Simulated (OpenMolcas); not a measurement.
## Pa⁴⁺ complex: multiconfigurational calculation

Pa⁴⁺ with 6 ligands (F; octahedron, 2.21 Å), neutralised by 6 outer point charges of +0.33 e, whose field is part of the energies. Computed at this level: state-averaged CASSCF, active space 1 electron in the shell 5f, basis ANO-RCC-VDZP on the metal and ANO-RCC-VDZP on the ligands, DKH2 scalar Hamiltonian, spin-orbit coupling by RASSI with atomic mean-field integrals (OpenMolcas).

Output (extracts):
```
--- SEWARD ---
Basis set label: PA.ANO-RCC...8S7P5D3F1G.

      Electronic valence basis set:
      ------------------
      Associated Effective Charge  91.000000 au
      Associated Actual Charge     91.000000 au
      Nuclear Model: Point charge

      Shell  nPrim  nBasis  Cartesian Spherical Contaminant
         s      27       8        X
         p      24       7        X
         d      18       5                 X
         f      14       3                 X
         g       6       1                 X
                  Relativistic Douglas-Kroll-Hess integrals:
                    - DKH order of Hamiltonian: 2
                    - DKH order of Properties : 0
                  Atomic mean-field integrals
--- RASSCF ---
Wave function specifications:
      -----------------------------

      Number of closed shell electrons         146
      Number of electrons in active shells       1
      Max number of holes in RAS1 space          0
      Max nr of electrons in RAS3 space          0
      Number of inactive orbitals               73
      Number of active orbitals                  7
      Number of secondary orbitals              88
      Spin quantum number                      0.5
      State symmetry                             2
Orbital specifications:
      -----------------------

      Symmetry species                           1   2
                                                ag  au
      Frozen orbitals                            0   0
      Inactive orbitals                         36  37
      Active orbitals                            0   7
      RAS1 orbitals                              0   0
      RAS2 orbitals                              0   7
      RAS3 orbitals                              0   0
      Secondary orbitals                        48  40
      Deleted orbitals                           0   0
      Number of basis functions                 84  84
      Number of CSFs                             7
      Number of root(s) required                 7
      Iter CI   SX   CI       RASSCF       Energy    max ROT     max BLB   max BLB  Level Ln srch  Step   QN
          iter iter root      energy       change     param      element    value   shift minimum  type update
 Nr of preliminary CI iterations:   1
      Total energies have been shifted. Add               -27000.00 au
        1   1    9    0  -775.10642068    0.00E+00  -7.06E-02   36  48 1  3.11E-01*  0.68   0.00    SX    NO
        2   1   10    0  -776.01249964   -9.06E-01* -4.05E-02   36  48 1  1.45E-01*  0.71   0.00    SX    NO
        3   1    9    0  -776.10922826   -9.67E-02*  1.66E-02   36  48 1  5.81E-02*  0.78   0.00    SX    NO
        4   1    9    0  -776.12830112   -1.91E-02*  9.90E-03   36  48 1  2.97E-02*  0.80   0.00    SX    NO
        5   1    9    0  -776.13355172   -5.25E-03*  1.08E-02   37  41 2  1.72E-02*  0.81   2.17    LS   YES
        6   1    9    0  -776.13572376   -2.17E-03*  3.00E-03   20  52 2 -5.58E-03*  0.82   1.08    QN   YES
        7   1    8    0  -776.13597395   -2.50E-04*  1.89E-03   22  41 2  3.24E-03*  0.81   1.64    LS   YES
        8   1    8    0  -776.13601857   -4.46E-05*  6.74E-04   22  57 2 -2.14E-03*  0.81   1.01    QN   YES
        9   1    7    0  -776.13605702   -3.85E-05* -4.97E-04   22  41 2  9.36E-04*  0.81   1.38    QN   YES
       10   1    7    0  -776.13606567   -8.65E-06* -2.28E-04   34  76 2  3.58E-04*  0.81   1.29    QN   YES
       11   1    6    0  -776.13606709   -1.42E-06*  7.35E-05   23  58 1  1.25E-04*  0.81   1.29    QN   YES
       12   1    6    0  -776.13606730   -2.03E-07*  5.02E-05   20  55 2  6.11E-05   0.81   1.25    QN   YES
       13   1    5    0  -776.13606733   -2.82E-08*  2.71E-05   36  48 1  2.63E-05   0.81   1.38    QN   YES
       14   1    5    0  -776.13606733   -6.30E-09  -6.96E-06   36  48 1  9.85E-06   0.81   1.33    QN   YES
      Convergence after 14 iterations
       15   1    5    0  -776.13606733   -1.16E-09  -6.96E-06   20  55 2 -5.52E-06   0.81   1.33    QN   YES
      Natural orbitals and occupation numbers for root  1
      sym 2:   0.000000   1.000000  -0.000000   0.000000  -0.000000   0.000000  -0.000000
      Natural orbitals and occupation numbers for root  2
      sym 2:  -0.000000   0.000000   1.000000   0.000000   0.000000   0.000000   0.000000
      Natural orbitals and occupation numbers for root  3
      sym 2:   0.000000   0.000000  -0.000000   0.000000  -0.000000   0.000000   1.000000
::    RASSCF root number  1 Total energy: -27776.15479782
::    RASSCF root number  2 Total energy: -27776.14321519
::    RASSCF root number  3 Total energy: -27776.14321519
::    RASSCF root number  4 Total energy: -27776.14321519
::    RASSCF root number  5 Total energy: -27776.12267598
::    RASSCF root number  6 Total energy: -27776.12267598
::    RASSCF root number  7 Total energy: -27776.12267598
--- RASSI ---
SPIN-FREE ENERGIES:
  (Shifted by EMIN (a.u.) =     -27776.1547978210)

 SF State       Relative EMIN(au)   Rel lowest level(eV)    D:o, cm**(-1)

     1             0.0000000000        0.0000000000              0.0000
     2             0.0115826300        0.3151794188           2542.0935
     3             0.0115826300        0.3151794188           2542.0935
     4             0.0115826300        0.3151794188           2542.0935
     5             0.0321218422        0.8740798560           7049.9295
     6             0.0321218422        0.8740798560           7049.9295
     7             0.0321218422        0.8740798560           7049.9295
     Dipole printing threshold changed to   1.00000000E+00
Eigenvalues of complex Hamiltonian:
   -----------------------------------
  (Shifted by EMIN (a.u.) =     -27776.1547978210)

 SO State       Relative EMIN(au)   Rel lowest level(eV)    D:o, cm**(-1)

     1            -0.0100729642        0.0000000000              0.0000
     2            -0.0100729642        0.0000000000              0.0000
     3             0.0053632844        0.4200417232           3387.8650
     4             0.0053632844        0.4200417232           3387.8650
     5             0.0053632844        0.4200417237           3387.8650
     6             0.0053632844        0.4200417237           3387.8650
     7             0.0177504928        0.7571148361           6106.5430
     8             0.0177504928        0.7571148361           6106.5430
     9             0.0351310019        1.2300625817           9921.1238
    10             0.0351310018        1.2300625800           9921.1238
    11             0.0351310019        1.2300625817           9921.1238
    12             0.0351310018        1.2300625800           9921.1238
    13             0.0424473156        1.4291496199          11526.8691
    14             0.0424473156        1.4291496199          11526.8691
Weights of the five most important spin-orbit-free states for each spin-orbit state.

 SO State  Total energy (au)           Spin-free states, spin, and weights
 -------------------------------------------------------------------------------------------------------
    1        -0.010073       1 0.5  0.6380    4 0.5  0.1207    2 0.5  0.1207    3 0.5  0.1207    7 0.5  0.0000
    2        -0.010073       1 0.5  0.6380    4 0.5  0.1207    2 0.5  0.1207    3 0.5  0.1207    7 0.5  0.0000
    3         0.005363       4 0.5  0.4663    2 0.5  0.1598    5 0.5  0.1462    7 0.5  0.1249    3 0.5  0.0994
    4         0.005363       4 0.5  0.4662    2 0.5  0.1598    5 0.5  0.1462    7 0.5  0.1249    3 0.5  0.0995
    5         0.005363       3 0.5  0.3842    2 0.5  0.3239    6 0.5  0.1795    7 0.5  0.0581    5 0.5  0.0368
    6         0.005363       3 0.5  0.3841    2 0.5  0.3239    6 0.5  0.1795    7 0.5  0.0582    5 0.5  0.0368
    7         0.017750       1 0.5  0.3620    4 0.5  0.2127    3 0.5  0.2127    2 0.5  0.2127    7 0.5  0.0000
    8         0.017750       1 0.5  0.3620    4 0.5  0.2127    3 0.5  0.2127    2 0.5  0.2127    7 0.5  0.0000
    9         0.035131       5 0.5  0.4152    7 0.5  0.2969    4 0.5  0.1745    2 0.5  0.0723    3 0.5  0.0277
   10         0.035131       6 0.5  0.4703    7 0.5  0.1867    3 0.5  0.1553    2 0.5  0.1107    5 0.5  0.0684
   11         0.035131       5 0.5  0.4152    7 0.5  0.2969    4 0.5  0.1745    2 0.5  0.0723    3 0.5  0.0277
   12         0.035131       6 0.5  0.4703    7 0.5  0.1867    3 0.5  0.1553    2 0.5  0.1107    5 0.5  0.0684
```

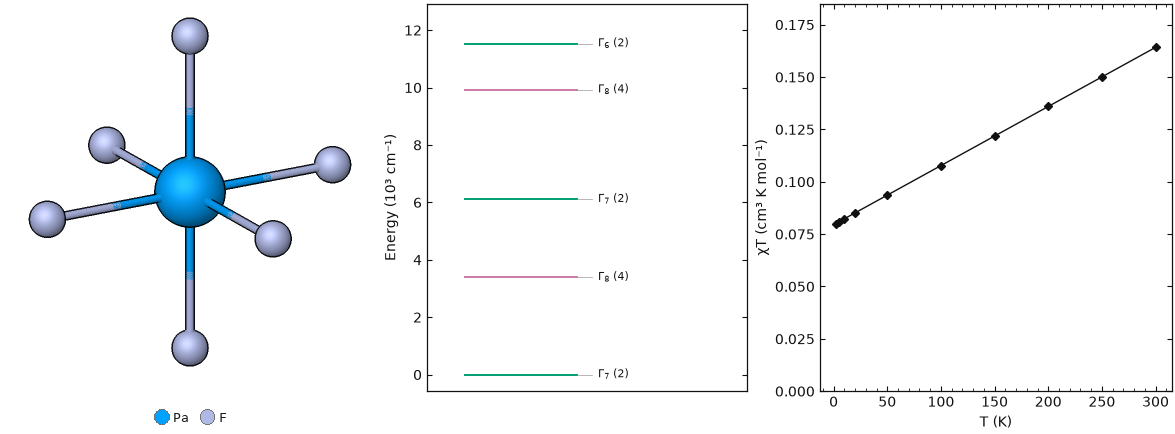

*Pa⁴⁺ (5f) with 6 ligands, F⁻, at 2.21 Å (arrangement: octahedron, Oh), neutralised by outer point charges of +0.33 e, and its levels and susceptibility. Labels give the representation in O, Td, D4 or D3 as the site allows (double group for half-integer spin) where it could be assigned and, in brackets, the degeneracy; spin-free states, where drawn, share the zero of the spin-orbit levels. Powder susceptibility by Van Vleck's formula.*

The ground level is Γ₇, a Kramers doublet, 100 % from states of spin multiplicity 2. Its principal g values are 0.92, 0.92 and 0.92, isotropic. The next level lies at 3,390 cm⁻¹ (Γ₈). The lowest J multiplet spreads over 3,390 cm⁻¹. χT is 0.0801 cm³ K mol⁻¹ at 2 K and 0.164 at 300 K, an effective moment of 1.15 μB. The active orbitals hold 95 to 100 % metal character (Löwdin), and the Mulliken charge of the metal is +2.61.

The input:
```
&GATEWAY
Coord
7

Pa 0.0 0.0 0.0
F 2.210000 0.000000 0.000000
F 0.000000 2.210000 0.000000
F -2.210000 0.000000 0.000000
F 0.000000 -2.210000 0.000000
F 0.000000 0.000000 2.210000
F 0.000000 0.000000 -2.210000
Basis=Pa.ANO-RCC-VDZP,F.ANO-RCC-VDZP
Group=XYZ
NoMove
AngMom=0.0 0.0 0.0
AMFI
RICD
XField
3 Angstrom 0
5.010000 0.000000 0.000000 0.333333
0.000000 5.010000 0.000000 0.333333
0.000000 0.000000 5.010000 0.333333
&SEWARD
&RASSCF
FileOrb=start.orb
Symmetry=2
Spin=2
nActEl=1 0 0
Inactive=36 37
Ras2=0 7
CIRoot=7 7 1
SDav=7
CIMx=300
Iter=150 100
PrWF=0.3
OrbListing=Nothing
MaxOrb=0
LevShft=1.0
>>> COPY $Project.JobIph JOB001
&RASSI
NrOfJobIphs=1 7
1 2 3 4 5 6 7
IphNames
JOB001
EJob
SpinOrbit
DIPRint=1.0
SOCoupling=1000.0
Subsets=2
Property=9
'ANGMOM' 1 'ANGMOM' 2 'ANGMOM' 3 'MLTPL  1' 1 'MLTPL  1' 2 'MLTPL  1' 3
'AMFI' 1 'AMFI' 2 'AMFI' 3
SOProperty=3
'ANGMOM' 1 'ANGMOM' 2 'ANGMOM' 3
```

The file start.orb holds starting orbitals from an earlier step. A driver script formed the levels outside the program, from RASSI's spin-orbit matrix and the active-space energies, averaged over the components of each term or state.

Run as:
```bash
OMP_NUM_THREADS=1 MOLCAS_MEM=2457 MOLCAS_PROJECT=a pymolcas a.inp > a.log  # once for each step of the input, in one work folder
```

Key numbers:

- outcome: converged
- energy of the lowest spin-free term: −27776.15480 hartree
- energy of the lowest spin-orbit level: −27776.16487 hartree
- largest spread among components of a term: 0.0 cm⁻¹
- hardware: 1 thread of Intel Xeon (Granite Rapids), 128 GiB of memory available, shared host
- wall time: 9.2 s

Notes:

Limits: covalent bonds, ligand orbitals missing from the active space; distances are set from ionic radii, not optimised.
